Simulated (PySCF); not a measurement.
```xyz
9
charge 0, multiplicity 1
Sn   -1.1561    0.0316   -0.4614
H     1.7846   -1.9042    1.4977
H    -0.8757   -1.3814   -1.3711
H    -1.8019   -0.3107    1.0777
H    -2.2111    1.0791   -1.3182
H     1.6706   -1.2434    1.1619
N     0.6772    0.8466   -0.1228
H     0.6365    1.6903    0.4355
H     1.1695    1.0776   -0.9768
```

Describe the molecule in this file.

It has 9 atoms: 7 hydrogen, 1 nitrogen and 1 tin (H₇NSn). Judged by distances it falls into 2 fragments: H5NSn, H2. The point group is Cs. Coordination: 1 Sn tetrahedral; 1 N trigonal pyramidal.

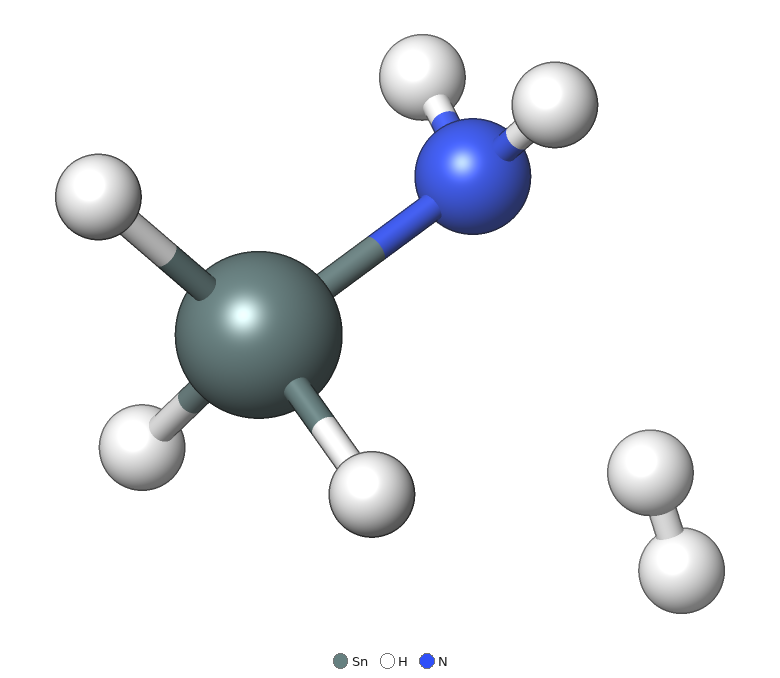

(Drawn from a calculation with PySCF.)

Timing: a run of the PBE0-D4/def2-TZVP vibrational analysis behind this (9 atoms in its input) needed 2.1 min on 4 threads of Arm Neoverse V1. The host was shared with other jobs, which can slow a run.
